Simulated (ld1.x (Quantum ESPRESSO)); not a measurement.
**A TM potential for beryllium, from input to tests**

Aim: build the potential from the settings below, then test how well it stands in for the atom: other configurations, scattering, ghost states and the plane-wave cutoff that it needs.

Program: ld1.x (Quantum ESPRESSO) 7.5. Reference atom: PBEsol, scalar-relativistic, spherical and spin-unpolarised. All values are calculated.

## 1. The atom and the settings

Typed settings, in words:

```json
{
  "element": "beryllium (Be, Z = 4)",
  "type": "norm-conserving Troullier–Martins (Kleinman–Bylander form)",
  "frozen core": "none",
  "valence charge": "4",
  "reference configuration": "1s2 2s2 2p0",
  "partial waves": "1s (bound): rc 0.50 bohr; 2p (bound, empty): rc 4.20 bohr",
  "occupied shells without a wave": "2s",
  "local potential": "all-electron potential smoothed inside 1.35 bohr (lloc = -1)",
  "core correction": "not asked for"
}
```

## 2. The generation run

Input file Be.in:

```
 &input
   title='Be', zed=4., rel=1, dft='PBESOL', iswitch=3,
   config='[He] 2s2 2p0',
   nld=2, rlderiv=4.55, eminld=-10.0, emaxld=5.0, deld=0.04
 /
 &inputp
   pseudotype=2, tm=.true., lloc=-1, rcloc=1.35,
   nlcc=.false.,
   file_pseudopw='Be.UPF', file_wfcaegen='ae.wfc', file_wfcncgen='nc.wfc', file_beta='beta', file_chi='chi'
 /
2
1S  1  0   2.00   0.00  0.50  0.50  0.0
2P  2  1   0.00   0.00  4.20  4.20  0.0
 &test
   configts(1)='1s2 2s2 2p0'
 /
```

Command:

```sh
$ ld1.x < Be.in > Be.out
```

The output, Be.out (without the banner and most projector matrices):

```text
     Program LD1 v.7.5
     --------------------------- All-electron run ----------------------------

     Be
     scalar relativistic calculation

     atomic number is  4.00
     dft =PBESOL   lsd =0 sic =0 latt =0  beta=0.20 tr2=1.0E-14
     Exchange-correlation= PBESOL
                           (   1   4  10   8   0   0   0)
     mesh =1041 r(mesh) = 100.85720 a.u. xmin = -7.00 dx = 0.01250
     1 Ry =  13.60569312 eV, c = 137.03599908

     n l     nl                  e(Ry)          e(Ha)          e(eV)
     1 0     1S 1( 2.00)        -7.7507        -3.8754      -105.4541
     2 0     2S 1( 2.00)        -0.4074        -0.2037        -5.5432
     2 1     2P 1( 0.00)        -0.1447        -0.0723        -1.9683

     final scf error:  1.3E-15 reached in  21 iterations

     Etot =     -29.070470 Ry,     -14.535235 Ha,    -395.523897 eV

     Ekin =      28.910303 Ry,      14.455152 Ha,     393.344715 eV
     Encl =     -67.039560 Ry,     -33.519780 Ha,    -912.119683 eV
     Eh   =      14.283620 Ry,       7.141810 Ha,     194.338551 eV
     Exc  =      -5.224833 Ry,      -2.612417 Ha,     -71.087479 eV

     normalization and overlap integrals

     s(1S/1S) =  1.000000  <r> =   0.4221  <r2> =    0.2430  r(max) =   0.2661
     s(2S/2S) =  1.000000  <r> =   2.6150  <r2> =    8.2082  r(max) =   2.0415
     s(2P/2P) =  1.000000  <r> =   3.2244  <r2> =   13.2688  r(max) =   2.3134

     ------------------------ End of All-electron run ------------------------

     --------------------- Generating NC pseudopotential ---------------------

      Generating local potential from pseudized AE potential:
      Matching radius rcloc =   1.3500

      Local pseudo, rcloc= 1.335 Estimated cut-off energy=    12.97 Ry

      Wfc   1S  rcut= 0.503  Using Troullier-Martins method

      Wfc   2P  rcut= 4.215  Using Troullier-Martins method

       Warning: n=1, l=0 expected 0 nodes, found 1
       Setting wfc to zero for this iteration
       (This warning will only be printed once per wavefunction)

     ------------------- End of pseudopotential generation -------------------

     [... the all-electron block is printed once more ...]


     Computing logarithmic derivative in   4.57211
     Computing logarithmic derivative in   4.57211
     Computing the partial wave expansion
     R is outside the sphere for l=    0 j= 0.00
     R is outside the sphere for l=    1 j= 0.00

     ---------------------- Testing the pseudopotential ----------------------

     Be
     scalar relativistic calculation

     atomic number is  4.00   valence charge is  4.00
     dft =PBESOL   lsd =0 sic =0 latt =0  beta=0.20 tr2=1.0E-14
     mesh =1041 r(mesh) = 100.85720 xmin = -7.00 dx = 0.01250

     n l     nl             e AE (Ry)        e PS (Ry)    De AE-PS (Ry)
     1 0     1S   1( 2.00)       -7.75073       -7.75089        0.00015
     2 0     2S   1( 2.00)       -0.40742       -0.37776       -0.02966  !
     2 1     2P   1( 0.00)       -0.14467       -0.14467        0.00000

     eps = 1.1E-15  iter = 14

     Etot =     -29.070470 Ry,     -14.535235 Ha,    -395.523897 eV
     Etotps =   -28.627896 Ry,     -14.313948 Ha,    -389.502371 eV

     Ekin =      26.060078 Ry,      13.030039 Ha,     354.565426 eV
     Encl =     -31.503260 Ry,     -15.751630 Ha,    -428.623686 eV
     Ehrt =      13.862230 Ry,       6.931115 Ha,     188.605247 eV
     Ecxc =      -5.088144 Ry,      -2.544072 Ha,     -69.227722 eV
     Epseu=     -31.958801 Ry,     -15.979400 Ha,    -434.821635 eV

     ---------------------- End of pseudopotential test ----------------------
```

Run time: 0.69 s. Hardware: 1 thread, shared host. This counts the later configuration tests of the new file too.

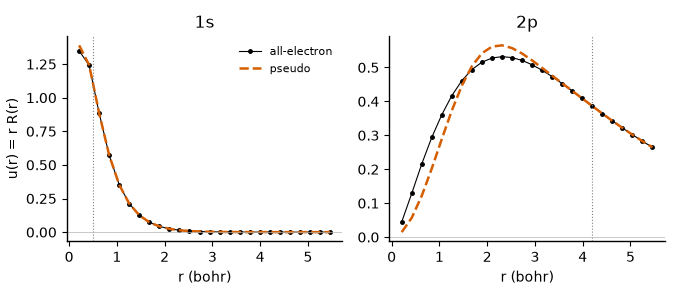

All-electron and pseudo partial waves (1s, 2p), with the matching radii dotted. The curves join 26 sampled radii.

## 3. Testing the new file in other configurations

Input file Be.test.in:

```
 &input
   title='Be', zed=4., rel=1, dft='PBESOL', iswitch=2,
   config='[He] 2s2 2p0'
 /
 &test
   file_pseudo='Be.UPF', nconf=8,
   configts(1)='1s2 2s2 2p0',
   configts(2)='1s2 2s1 2p0',
   configts(3)='1s2 2s0 2p0',
   configts(4)='1s2 2s1.5 2p0',
   configts(5)='1s2 2s1 2p1',
   configts(6)='1s2 2s0 2p1',
   configts(7)='1s1 2s2 2p0',
   configts(8)='1s2 2s0 2p2'
 /
```

Command:

```sh
$ ld1.x < Be.test.in > Be.test.out
```

Be.test.out, the pseudopotential blocks, each with the warnings that came before it:

```text
     Warning: n=1, l=0 expected 0 nodes, found 1
     ---------------------- Testing the pseudopotential ----------------------

     Be
     scalar relativistic calculation

     atomic number is  4.00   valence charge is  4.00
     dft =PBESOL   lsd =0 sic =0 latt =0  beta=0.20 tr2=1.0E-14
     mesh =1041 r(mesh) = 100.85720 xmin = -7.00 dx = 0.01250

     n l     nl             e AE (Ry)        e PS (Ry)    De AE-PS (Ry)
     1 0     1S   1( 2.00)       -7.75073       -7.75089        0.00015
     2 0     2S   1( 2.00)       -0.40742       -0.37776       -0.02966  !
     2 1     2P   1( 0.00)       -0.14467       -0.14467        0.00000

     eps = 2.5E-15  iter = 14

     Etot =     -29.070470 Ry,     -14.535235 Ha,    -395.523897 eV
     Etotps =   -28.627896 Ry,     -14.313948 Ha,    -389.502370 eV

     Ekin =      26.060078 Ry,      13.030039 Ha,     354.565427 eV
     Encl =     -31.503260 Ry,     -15.751630 Ha,    -428.623686 eV
     Ehrt =      13.862230 Ry,       6.931115 Ha,     188.605247 eV
     Ecxc =      -5.088144 Ry,      -2.544072 Ha,     -69.227722 eV
     Epseu=     -31.958801 Ry,     -15.979400 Ha,    -434.821636 eV

     ---------------------- End of pseudopotential test ----------------------

     ---------------------- Testing the pseudopotential ----------------------

     Be
     scalar relativistic calculation

     atomic number is  4.00   valence charge is  4.00
     dft =PBESOL   lsd =0 sic =0 latt =0  beta=0.20 tr2=1.0E-14
     mesh =1041 r(mesh) = 100.85720 xmin = -7.00 dx = 0.01250

     n l     nl             e AE (Ry)        e PS (Ry)    De AE-PS (Ry)
     1 0     1S   1( 2.00)       -8.59722       -8.55360       -0.04362  !
     2 0     2S   1( 1.00)       -0.99787       -0.94255       -0.05532  !
     2 1     2P   1( 0.00)       -0.70944       -0.68394       -0.02550  !

     eps = 2.7E-15  iter = 17

     Etot =     -28.375343 Ry,     -14.187671 Ha,    -386.066204 eV
     Etotps =   -27.974817 Ry,     -13.987409 Ha,    -380.616780 eV
     dEtot_ae =       0.695128 Ry
     dEtot_ps =       0.653079 Ry,   Delta E=       0.042049 Ry

     Ekin =      25.543034 Ry,      12.771517 Ha,     347.530686 eV
     Encl =     -28.355640 Ry,     -14.177820 Ha,    -385.798130 eV
     Ehrt =      11.291403 Ry,       5.645701 Ha,     153.627359 eV
     Ecxc =      -4.673525 Ry,      -2.336763 Ha,     -63.586550 eV
     Epseu=     -31.780089 Ry,     -15.890045 Ha,    -432.390145 eV

     ---------------------- End of pseudopotential test ----------------------

     Warning: n=2, l=1 expected 0 nodes, found 1
     ---------------------- Testing the pseudopotential ----------------------

     Be
     scalar relativistic calculation

     atomic number is  4.00   valence charge is  4.00
     dft =PBESOL   lsd =0 sic =0 latt =0  beta=0.20 tr2=1.0E-14
     mesh =1041 r(mesh) = 100.85720 xmin = -7.00 dx = 0.01250

     n l     nl             e AE (Ry)        e PS (Ry)    De AE-PS (Ry)
     1 0     1S   1( 2.00)       -9.65710       -9.55023       -0.10688  !
     2 0     2S   1( 0.00)       -1.52086       -1.42343       -0.09743  !
     2 1     2P   1( 0.00)       -1.25823       -1.15243       -0.10580  !

     eps = 5.5E-15  iter =  5

     Etot =     -27.072517 Ry,     -13.536259 Ha,    -368.340363 eV
     Etotps =   -26.743708 Ry,     -13.371854 Ha,    -363.866680 eV
     dEtot_ae =       1.997953 Ry
     dEtot_ps =       1.884188 Ry,   Delta E=       0.113764 Ry

     Ekin =      24.554499 Ry,      12.277249 Ha,     334.080976 eV
     Encl =     -24.460874 Ry,     -12.230437 Ha,    -332.807144 eV
     Ehrt =       8.897414 Ry,       4.448707 Ha,     121.055480 eV
     Ecxc =      -4.285036 Ry,      -2.142518 Ha,     -58.300879 eV
     Epseu=     -31.449711 Ry,     -15.724855 Ha,    -427.895113 eV

     ---------------------- End of pseudopotential test ----------------------

     ---------------------- Testing the pseudopotential ----------------------

     Be
     scalar relativistic calculation

     atomic number is  4.00   valence charge is  4.00
     dft =PBESOL   lsd =0 sic =0 latt =0  beta=0.20 tr2=1.0E-14
     mesh =1041 r(mesh) = 100.85720 xmin = -7.00 dx = 0.01250

     n l     nl             e AE (Ry)        e PS (Ry)    De AE-PS (Ry)
     1 0     1S   1( 2.00)       -8.14391       -8.12415       -0.01976  !
     2 0     2S   1( 1.50)       -0.69132       -0.64949       -0.04183  !
     2 1     2P   1( 0.00)       -0.41076       -0.40082       -0.00994  !

     eps = 8.2E-15  iter = 16

     Etot =     -28.796960 Ry,     -14.398480 Ha,    -391.802605 eV
     Etotps =   -28.372211 Ry,     -14.186105 Ha,    -386.023591 eV
     dEtot_ae =       0.273510 Ry
     dEtot_ps =       0.255686 Ry,   Delta E=       0.017824 Ry

     Ekin =      25.860273 Ry,      12.930137 Ha,     351.846943 eV
     Encl =     -30.036657 Ry,     -15.018328 Ha,    -408.669535 eV
     Ehrt =      12.580433 Ry,       6.290217 Ha,     171.165517 eV
     Ecxc =      -4.887346 Ry,      -2.443673 Ha,     -66.495729 eV
     Epseu=     -31.888915 Ry,     -15.944457 Ha,    -433.870786 eV

     ---------------------- End of pseudopotential test ----------------------

     ---------------------- Testing the pseudopotential ----------------------

     Be
     scalar relativistic calculation

     atomic number is  4.00   valence charge is  4.00
     dft =PBESOL   lsd =0 sic =0 latt =0  beta=0.20 tr2=1.0E-14
     mesh =1041 r(mesh) = 100.85720 xmin = -7.00 dx = 0.01250

     n l     nl             e AE (Ry)        e PS (Ry)    De AE-PS (Ry)
     1 0     1S   1( 2.00)       -7.85583       -7.85604        0.00021
     2 0     2S   1( 1.00)       -0.44872       -0.41343       -0.03529  !
     2 1     2P   1( 1.00)       -0.18343       -0.17692       -0.00651  !

     eps = 6.5E-16  iter = 14

     Etot =     -28.806316 Ry,     -14.403158 Ha,    -391.929901 eV
     Etotps =   -28.393043 Ry,     -14.196522 Ha,    -386.307036 eV
     dEtot_ae =       0.264154 Ry
     dEtot_ps =       0.234853 Ry,   Delta E=       0.029301 Ry

     Ekin =      25.939719 Ry,      12.969859 Ha,     352.927852 eV
     Encl =     -31.145248 Ry,     -15.572624 Ha,    -423.752684 eV
     Ehrt =      13.560048 Ry,       6.780024 Ha,     184.493854 eV
     Ecxc =      -5.014242 Ry,      -2.507121 Ha,     -68.222241 eV
     Epseu=     -31.733320 Ry,     -15.866660 Ha,    -431.753815 eV

     ---------------------- End of pseudopotential test ----------------------

     ---------------------- Testing the pseudopotential ----------------------

     Be
     scalar relativistic calculation

     atomic number is  4.00   valence charge is  4.00
     dft =PBESOL   lsd =0 sic =0 latt =0  beta=0.20 tr2=1.0E-14
     mesh =1041 r(mesh) = 100.85720 xmin = -7.00 dx = 0.01250

     n l     nl             e AE (Ry)        e PS (Ry)    De AE-PS (Ry)
     1 0     1S   1( 2.00)       -8.63860       -8.62987       -0.00873  !
     2 0     2S   1( 0.00)       -1.00310       -0.95801       -0.04509  !
     2 1     2P   1( 1.00)       -0.71740       -0.69873       -0.01867  !

     eps = 7.9E-15  iter = 11

     Etot =     -28.088202 Ry,     -14.044101 Ha,    -382.159458 eV
     Etotps =   -27.715873 Ry,     -13.857937 Ha,    -377.093667 eV
     dEtot_ae =       0.982268 Ry
     dEtot_ps =       0.912023 Ry,   Delta E=       0.070245 Ry

     Ekin =      25.399965 Ry,      12.699982 Ha,     345.584126 eV
     Encl =     -28.132831 Ry,     -14.066415 Ha,    -382.766662 eV
     Ehrt =      11.106121 Ry,       5.553060 Ha,     151.106471 eV
     Ecxc =      -4.615765 Ry,      -2.307883 Ha,     -62.800684 eV
     Epseu=     -31.473363 Ry,     -15.736681 Ha,    -428.216917 eV

     ---------------------- End of pseudopotential test ----------------------

     ---------------------- Testing the pseudopotential ----------------------

     Be
     scalar relativistic calculation

     atomic number is  4.00   valence charge is  4.00
     dft =PBESOL   lsd =0 sic =0 latt =0  beta=0.20 tr2=1.0E-14
     mesh =1041 r(mesh) = 100.85720 xmin = -7.00 dx = 0.01250

     n l     nl             e AE (Ry)        e PS (Ry)    De AE-PS (Ry)
     1 0     1S   1( 1.00)      -11.04260      -11.09172        0.04912  !
     2 0     2S   1( 2.00)       -1.31584       -1.23312       -0.08273  !
     2 1     2P   1( 0.00)       -1.02508       -0.91616       -0.10891  !

     eps = 1.4E-15  iter = 12

     Etot =     -19.709055 Ry,      -9.854528 Ha,    -268.155354 eV
     Etotps =   -19.236877 Ry,      -9.618438 Ha,    -261.731044 eV
     dEtot_ae =       9.361415 Ry
     dEtot_ps =       9.391019 Ry,   Delta E=      -0.029604 Ry

     Ekin =      16.690236 Ry,       8.345118 Ha,     227.082226 eV
     Encl =     -21.535116 Ry,     -10.767558 Ha,    -293.000183 eV
     Ehrt =       6.517897 Ry,       3.258948 Ha,      88.680503 eV
     Ecxc =      -2.919359 Ry,      -1.459679 Ha,     -39.719898 eV
     Epseu=     -17.990535 Ry,      -8.995267 Ha,    -244.773693 eV

     ---------------------- End of pseudopotential test ----------------------

     ---------------------- Testing the pseudopotential ----------------------

     Be
     scalar relativistic calculation

     atomic number is  4.00   valence charge is  4.00
     dft =PBESOL   lsd =0 sic =0 latt =0  beta=0.20 tr2=1.0E-14
     mesh =1041 r(mesh) = 100.85720 xmin = -7.00 dx = 0.01250

     n l     nl             e AE (Ry)        e PS (Ry)    De AE-PS (Ry)
     1 0     1S   1( 2.00)       -7.94643       -7.95353        0.00710  !
     2 0     2S   1( 0.00)       -0.48015       -0.44298       -0.03716  !
     2 1     2P   1( 2.00)       -0.21388       -0.20370       -0.01018  !

     eps = 2.9E-15  iter =  9

     Etot =     -28.540426 Ry,     -14.270213 Ha,    -388.312281 eV
     Etotps =   -28.155096 Ry,     -14.077548 Ha,    -383.069591 eV
     dEtot_ae =       0.530044 Ry
     dEtot_ps =       0.472801 Ry,   Delta E=       0.057243 Ry

     Ekin =      25.816120 Ry,      12.908060 Ha,     351.246210 eV
     Encl =     -30.821149 Ry,     -15.410574 Ha,    -419.343090 eV
     Ehrt =      13.290385 Ry,       6.645193 Ha,     180.824903 eV
     Ecxc =      -4.948021 Ry,      -2.474010 Ha,     -67.321251 eV
     Epseu=     -31.492432 Ry,     -15.746216 Ha,    -428.476364 eV

     ---------------------- End of pseudopotential test ----------------------
```

The tests as a table, with energies relative to 1s2 2s2 2p0. A star marks tests that logged a warning.

| valence configuration | charge | ΔE all-electron (eV) | error AE − PS (meV) |
| --- | --- | --- | --- |
| 1s2 2s1 2p0 | +1 | 9.458 | +572 |
| 1s2 2s0 2p0 * | +2 | 27.184 | +1548 |
| 1s2 2s1.5 2p0 | +0.5 | 3.721 | +243 |
| 1s2 2s1 2p1 | 0 | 3.594 | +399 |
| 1s2 2s0 2p1 | +1 | 13.364 | +956 |
| 1s1 2s2 2p0 | +1 | 127.369 | -403 |
| 1s2 2s0 2p2 | 0 | 7.212 | +779 |

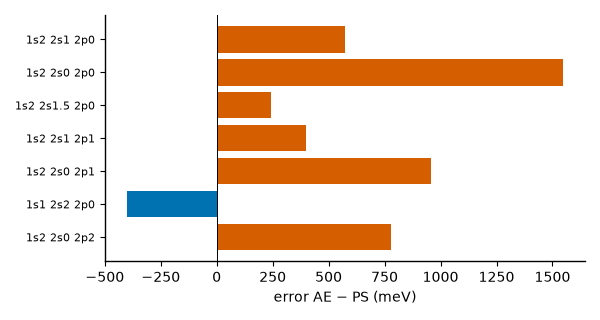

Error of the potential in each test configuration.

## 4. Does it scatter like the atom?

Taken from the files of the generation run. The phase is arctan(r·u′/u) with u = r·R, unwrapped, with energies in Ry. A pole is an energy at which the radial function vanishes at the test radius. The pseudo phase is shifted by a multiple of π to meet the all-electron one at the reference energy. Levels narrower than the energy grid can be missing from the poles. The last column is the largest difference on the grid between −1 and +1 Ry.

| channel | radius (bohr) | reference (Ry) | poles AE | poles PS | window around the reference with phases within 0.05 rad (Ry) | largest difference near zero (rad) |
| --- | --- | --- | --- | --- | --- | --- |
| s | 4.57 | -7.75 | -0.31, 1.46, 4.33 | -0.27, 1.55, 4.53 | below -0.6 | 0.371 |
| p | 4.57 | -0.14 | 0.00, 1.52, 4.03 | 0.01, 1.72, 4.11 | below 0.4 | 0.285 |

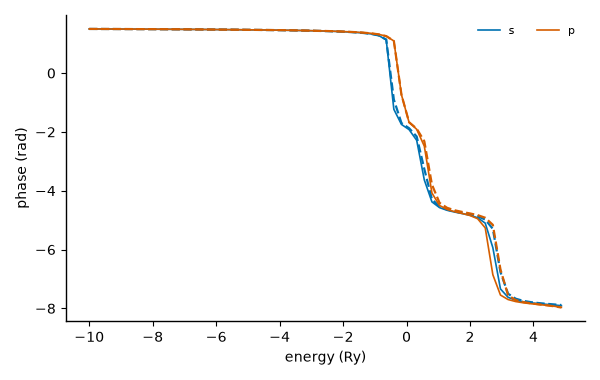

Phases by channel: all-electron solid, pseudo dashed.

## 5. Cutoff and ghost test in a Bessel basis

This step uses the generator's waves and projectors in a separate script. Basis: spherical Bessel functions vanishing at 20 bohr, q² up to the cutoff; potential fixed at the reference.

All-electron valence levels (Ry): 1s -7.7507, 2s -0.4074, 2p -0.1447. The lowest levels of each channel (Ry) by cutoff; the last column sums, over occupied levels, occupation times the distance from the level at 400 Ry. A positive value at high cutoff is not a bound level.

| cutoff (Ry) | s #1 | s #2 | p #1 | d #1 | f #1 | Σ f·Δε (mRy) |
| --- | --- | --- | --- | --- | --- | --- |
| 8 | -2.2696 | -0.1307 | -0.1446 | 0.0660 | 0.1139 | 11449.4 |
| 18 | -3.3622 | -0.2109 | -0.1447 | 0.0660 | 0.1139 | 9104.0 |
| 35 | -4.6179 | -0.2788 | -0.1447 | 0.0660 | 0.1139 | 6456.5 |
| 55 | -5.7354 | -0.3225 | -0.1447 | 0.0660 | 0.1139 | 4134.3 |
| 90 | -6.7796 | -0.3541 | -0.1447 | 0.0660 | 0.1139 | 1982.8 |
| 140 | -7.4279 | -0.3704 | -0.1447 | 0.0660 | 0.1139 | 653.4 |
| 230 | -7.7152 | -0.3770 | -0.1447 | 0.0660 | 0.1139 | 65.7 |
| 300 | -7.7451 | -0.3776 | -0.1447 | 0.0660 | 0.1139 | 4.6 |
| 400 | -7.7474 | -0.3777 | -0.1447 | 0.0660 | 0.1139 | 0.0 |

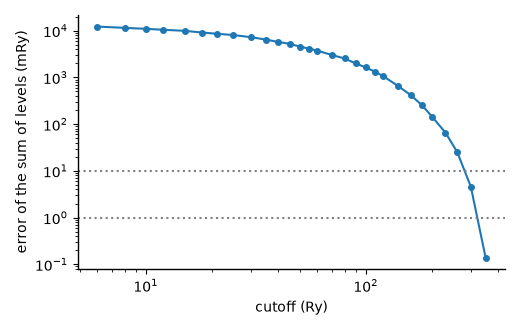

Occupation-weighted error of the valence levels against the cutoff; the dotted lines mark 10 and 1 mRy.

The sum stays within 10 mRy from 300 Ry and within 1 mRy only somewhere over 300 Ry. The sum leaves out empty levels, which can need more. Ghost test: no level below the all-electron spectrum of its channel (s, p, d, f tested).

## 6. Outcome

| quantity | value |
| --- | --- |
| cutoffs for 10 and 1 mRy, occupied levels | 300 Ry and over 300 Ry |
| bound ghosts | none found |
| largest miss of a reference level | 404 meV (2s) |
| largest test error (AE − PS) | +1548 meV, for 1s2 2s0 2p0 (one of 2 tests with a warning) |
| largest phase difference near zero energy, channels read | 0.371 rad |

In words: Already in the reference configuration the 2s level is off by 404 meV; it has no partial wave or projector of its own. By total energies transferability is poor: the largest error is 1548 meV on 27.2 eV, for 1s2 2s0 2p0. The potential is very hard: the looser tolerance needs 300 Ry. The tighter tolerance needs over 300 Ry, and converged work needs a cutoff nearer that. The slowest occupied level is 1s: taken alone it needs over 300 Ry to come within 1 mRy, against 230 Ry for 2s. No bound ghost shows below the valence levels. Near zero energy the largest phase difference among the channels read is 0.37 rad, in the s channel. These are tests on the free atom; a crystal test is still owed.
